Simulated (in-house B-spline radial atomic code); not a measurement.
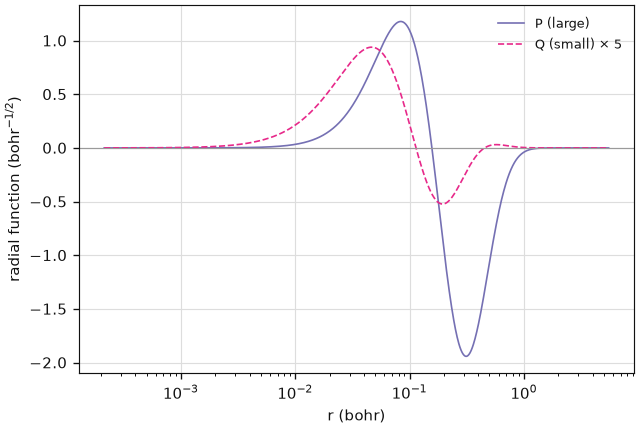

The plutonium ion Pu⁷⁺; electrons: [Kr] 4d9 4f14 5s2 5p6 5d10 5f3 6s2 6p5 (4d3/2: 4, 4d5/2: 5, 5f5/2: 1.2857, 5f7/2: 1.7143, 6p1/2: 1.6667, 6p3/2: 3.3333). Method: Dirac-Hartree-Fock, average of configuration, Fermi nucleus, basis-set limit; computed with an in-house B-spline radial code.

The plot shows the large and small radial components of the 4d3/2 spinor.

### Read the plot.

The spinor has κ = 2: the large component has l = 2 and 1 radial node (r = 0.157 bohr), the small one has l = 1. The small component carries 0.31 % of the norm; ⟨r⟩ = 0.337 bohr and the eigenvalue is −998.3 eV.

Cost: the calculation behind this took 1.4 s (wall time) on one thread (processor not recorded).
